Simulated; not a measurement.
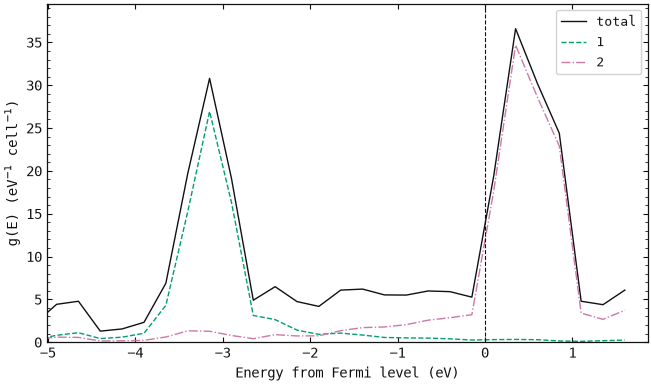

Density of states. Energies are counted from the Fermi level. The partial curves are projected on Löwdin-orthogonalised atomic shells.

Calculation on CeGa₃Cu, space group I4mm (No. 107), 10 atoms in the cell; a = 4.20 Å, b = 8.40 Å, c = 6.14 Å, α = 69.99°, β = 69.99°, γ = 90.00°.

Method: DFT with PBE, PAW plane waves, spin-polarised, 5×3×5 k mesh, Fermi-Dirac smearing of 0.1 eV.

Assign each number in the legend. The candidates: Ce, Cu.

Answer. 1 is Cu; 2 is Ce.

Metal or insulator, and how many states lie at the Fermi level?

Answer. It is a metal. The density of states at the Fermi level isn't well fixed here: it changes fast, and within 0.3 eV it runs from 5.3 to 33 per eV and cell.

The run may have settled in a state above the lowest, so this need not be the ground state. The structure was built from a prototype or by substitution, so it need not be a known phase.

Timing: the run behind this (10 atoms in its input) took 5.8 min of wall time on 2 threads (processor not recorded). The program was a development build.
